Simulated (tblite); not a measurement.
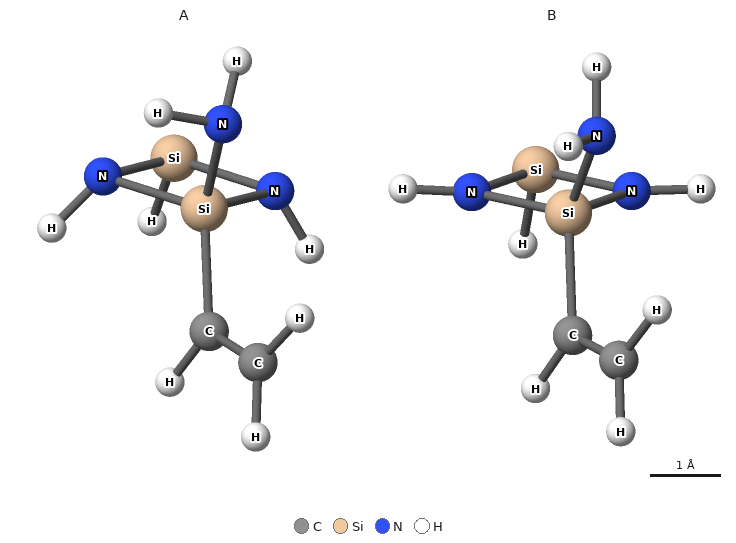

Two geometries of C₂H₈N₃Si₂ (multiplicity 2), drawn at one scale. One is the start of a relaxation, the other its converged end. The picture is a ball-and-stick view, seen from a free direction.

All numbers below come from GFN2-xTB geometry optimisation, gas phase (tblite 0.8.0). 

Q: Which one is relaxed?

A: Structure B is the relaxed one. Over 89 geometry steps the energy falls by 16.7 kcal/mol. An H atom moves most after the best rigid fit: 0.93 Å. By element the largest moves are H 0.93 Å, N 0.31 Å, Si 0.31 Å, C 0.14 Å. Some distances before and after: N–Si 1.786 → 1.723 Å, H–N 1.050 → 1.007 Å, C–Si 1.832 → 1.875 Å, N–Si 1.781 → 1.742 Å. Bond angles that change, for instance: Si–N–H 115.0° → 131.7°, Si–N–H 115.6° → 130.7°, Si–N–H 116.8° → 131.6°. Among other motions, torsion angles change about N–Si by about 30°. Cost: 0.53 s on 1 thread of Arm Neoverse V2, on a shared host.
